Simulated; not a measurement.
C3H8OSi2: several calculations on one system

Part 1: Relaxation

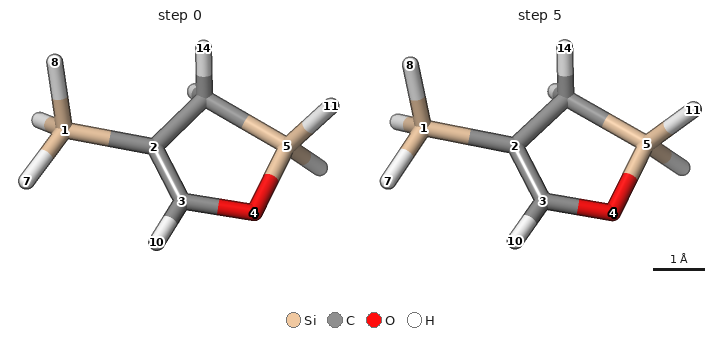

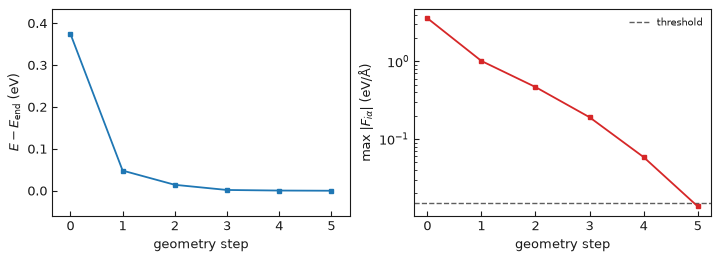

First and last geometry of a relaxation of C3H8OSi2, with the history of the run. The picture is a stick view, seen at a tilt.

The run was meant to prepare an end point of a later path (torsion) calculation, from a guessed geometry; whether the relaxed structure still is that end point isn't judged here.

The calculation used an electronic-structure code, RKS PBE0-D4/STO-3G.

Input
```yaml
crystal:
  periodic: [false, false, false]
  atoms:
    - { symbol: Si, position_ang: [-1.1867, -0.7638, 1.7419] }
    - { symbol: C, position_ang: [-0.0858, -0.2859, 0.3815] }
    - { symbol: C, position_ang: [1.0967, -0.8307, 0.163] }
    - { symbol: O, position_ang: [1.991, -0.4028, -0.8927] }
    - { symbol: Si, position_ang: [1.0869, 0.7796, -1.7547] }
    - { symbol: C, position_ang: [-0.4725, 0.8023, -0.6254] }
    - { symbol: H, position_ang: [-0.6248, -1.7779, 2.5926] }
    - { symbol: H, position_ang: [-1.4737, 0.4971, 2.5525] }
    - { symbol: H, position_ang: [-2.5102, -1.1886, 1.1989] }
    - { symbol: H, position_ang: [1.6152, -1.6042, 0.7842] }
    - { symbol: H, position_ang: [1.7983, 2.0838, -1.6531] }
    - { symbol: H, position_ang: [0.7936, 0.3523, -3.1045] }
    - { symbol: H, position_ang: [-1.4065, 0.5325, -1.2182] }
    - { symbol: H, position_ang: [-0.6346, 1.7769, -0.1371] }
basis:
  gaussian: { orbitals: STO-3G }
hamiltonian:
  xc: pbe0
  dispersion: d4
relax:
  f_tol: 0.015
  max_steps: 40
```

Run as
```bash
dft run input.yaml --threads 1 --pin off --max-ram 2048MiB --backend cpu --events-out ev --progress --plain --runs-dir out
```

### Read the history and describe the run.

It converged. H8 moves most after the best rigid fit: 0.10 Å. Largest moves by element: H 0.10 Å, Si 0.05 Å, O 0.05 Å, C 0.03 Å. Near-neighbour distances that change, for instance: Si1–H8 1.526 → 1.446 Å, Si5–C6 1.926 → 1.871 Å, C3–O4 1.448 → 1.396 Å, Si1–H9 1.492 → 1.445 Å. Bond angles that change, for instance: C6–Si5–H11 109.7° → 115.4°, H11–Si5–H12 114.8° → 109.2°, O4–C3–H10 108.8° → 112.8°. Over 5 geometry steps the energy falls by 0.375 eV. Largest force component: 3.6 eV/Å at the start, 0.014 eV/Å at the end.

```json
{"step": "0", "E − E(0), eV": "0.0000", "largest force component, eV/Å": "3.6184"}
{"step": "1", "E − E(0), eV": "-0.3265", "largest force component, eV/Å": "1.0159"}
{"step": "2", "E − E(0), eV": "-0.3605", "largest force component, eV/Å": "0.4682"}
{"step": "3", "E − E(0), eV": "-0.3728", "largest force component, eV/Å": "0.1909"}
{"step": "4", "E − E(0), eV": "-0.3742", "largest force component, eV/Å": "0.0584"}
{"step": "5", "E − E(0), eV": "-0.3746", "largest force component, eV/Å": "0.0135"}
```

Limits of the set-up: STO-3G is a minimal basis, so the numbers are rough.

Part 2: Relaxation

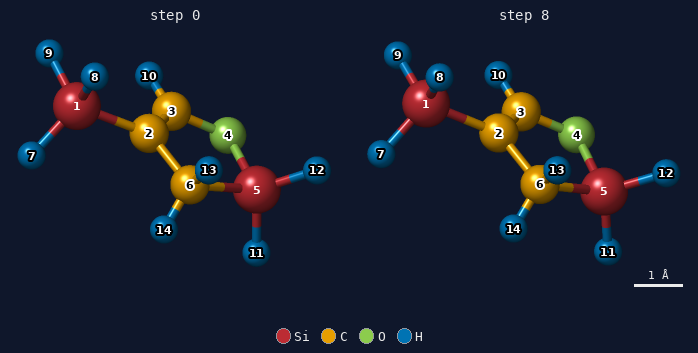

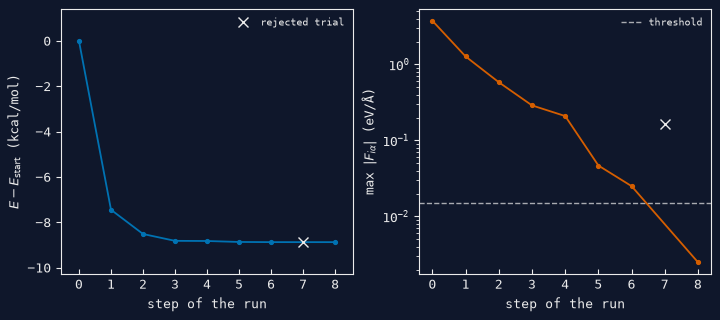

First and last geometry of a relaxation of C₃H₈OSi₂, with the history of the run. Style: ball-and-stick. Shown from a free direction.

The run was meant to prepare an end point of a later path (torsion) calculation, from a guessed geometry; whether the relaxed structure still is that end point isn't judged here.

All numbers below come from an electronic-structure code, RKS PBE0-D4/STO-3G. Settings: no spin polarisation; force threshold 0.015 eV/Å; at most 40 steps.

**Read the history and describe the run.**

It converged. The energy falls by 8.87 kcal/mol in 7 accepted moves (8 points after the start). The largest force component goes from 3.8 to 0.0025 eV/Å. The line search rejected the trial step at point 7 of the run, counted from 0. The atom that moves furthest after the best rigid fit is H8 (0.090 Å). Largest moves by element: H 0.090 Å, Si 0.059 Å, C 0.040 Å, O 0.027 Å. Near-neighbour distances that change, for instance: Si1–H8 1.526 → 1.445 Å, Si5–C6 1.925 → 1.872 Å, C3–O4 1.448 → 1.396 Å, Si1–H9 1.492 → 1.443 Å. Among the angles between lasting bonds that change: C6–Si5–H11 109.7° → 115.5°, H11–Si5–H12 114.8° → 109.2°, O4–C3–H10 108.8° → 112.8°. The run took 61 s on 1 thread of Arm Neoverse N1, on a shared host, peak memory 0.13 GiB.

Limits of the set-up: STO-3G is a minimal basis, so the numbers are rough.

Part 3: Path

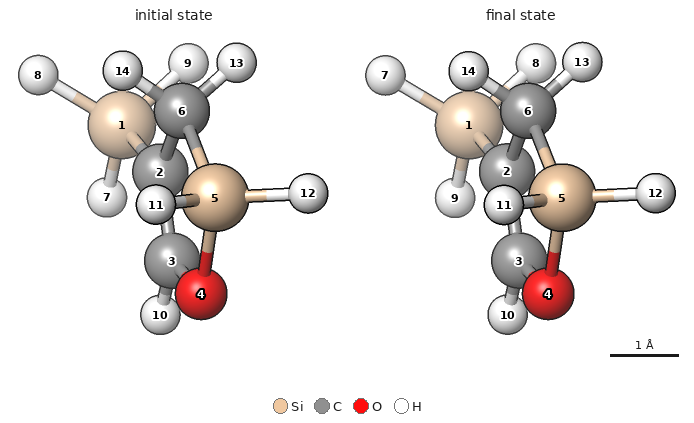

The two relaxed end points of a path for C3H8OSi2. Style: ball-and-stick. Shown from a free direction.

These are results of RKS PBE0-D4/STO-3G, not measurements.

Input
```yaml
crystal:
  periodic: [false, false, false]
  atoms:
    - { symbol: Si, position_ang: [-1.218917, -0.733647, 1.762277] }
    - { symbol: C, position_ang: [-0.093584, -0.263645, 0.377868] }
    - { symbol: C, position_ang: [1.12229, -0.811165, 0.166408] }
    - { symbol: O, position_ang: [1.951399, -0.429278, -0.889513] }
    - { symbol: Si, position_ang: [1.059879, 0.810662, -1.735877] }
    - { symbol: C, position_ang: [-0.466675, 0.812179, -0.653478] }
    - { symbol: H, position_ang: [-0.609783, -1.765323, 2.566597] }
    - { symbol: H, position_ang: [-1.497612, 0.411764, 2.599089] }
    - { symbol: H, position_ang: [-2.480039, -1.219589, 1.250075] }
    - { symbol: H, position_ang: [1.567463, -1.598192, 0.794218] }
    - { symbol: H, position_ang: [1.83116, 2.034767, -1.72425] }
    - { symbol: H, position_ang: [0.853838, 0.390404, -3.104838] }
    - { symbol: H, position_ang: [-1.380804, 0.546588, -1.20326] }
    - { symbol: H, position_ang: [-0.651715, 1.785075, -0.176416] }
basis:
  gaussian: { orbitals: STO-3G }
hamiltonian:
  xc: pbe0
  dispersion: d4
neb:
  order_check: false
  images: 7
  f_tol: 0.05
  max_iterations: 46
  initial_path: idpp
  final_atoms:
    - { symbol: Si, position_ang: [-1.22046239, -0.73731118, 1.76014046] }
    - { symbol: C, position_ang: [-0.11744946, -0.28666573, 0.35159062] }
    - { symbol: C, position_ang: [0.94468012, -1.02148351, -0.04211192] }
    - { symbol: O, position_ang: [1.76164964, -0.65812244, -1.11430931] }
    - { symbol: Si, position_ang: [1.07960135, 0.83336811, -1.71321903] }
    - { symbol: C, position_ang: [-0.33195869, 0.97851379, -0.49261699] }
    - { symbol: H, position_ang: [-1.21155207, 0.29957721, 2.76682153] }
    - { symbol: H, position_ang: [-2.58352682, -0.89757113, 1.30733959] }
    - { symbol: H, position_ang: [-0.77527572, -1.97390569, 2.35599337] }
    - { symbol: H, position_ang: [1.2620424, -1.96079323, 0.43673482] }
    - { symbol: H, position_ang: [2.0817598, 1.87403016, -1.63449834] }
    - { symbol: H, position_ang: [0.69080772, 0.65080696, -3.09495525] }
    - { symbol: H, position_ang: [-1.31830677, 0.98054136, -0.97800976] }
    - { symbol: H, position_ang: [-0.27510911, 1.88961533, 0.1200002] }
```

Launched with:
```bash
dft run input.yaml --threads 1 --pin off --max-ram 2048MiB --backend cpu --events-out ev --progress --plain --runs-dir out
```

What barrier does the band find between them, and by what path?

The barrier is about 0.88 kcal/mol in both directions, with image 4 at the top; the ends have the same energy. The motion is a rotation about the Si1–C2 bond by about 120°. No bond forms or breaks between the ends. The band converged in 3 iterations. The largest component of the band force went from 0.85 to 0.045 eV/Å. The climbing image converged on the top of the path. Its vibrational analysis gives one imaginary mode (88i cm⁻¹), as a transition state must have.

Energies of the converged images:

| image | path (Å) | E (kcal/mol) |
| --- | --- | --- |
| 0 | 0.00 | 0.00 |
| 1 | 0.55 | 0.13 |
| 2 | 1.09 | 0.44 |
| 3 | 1.64 | 0.75 |
| 4 | 2.19 | 0.88 |
| 5 | 2.73 | 0.76 |
| 6 | 3.28 | 0.45 |
| 7 | 3.82 | 0.13 |
| 8 | 4.37 | 0.00 |

The geometry at the top of the path:

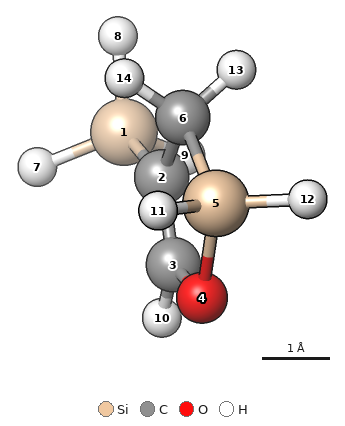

Limits of the set-up: STO-3G is a minimal basis, so the numbers are rough.

The run took 2.8 min on 1 thread of Arm Neoverse N1, with other jobs on the host, peak memory 0.13 GiB.
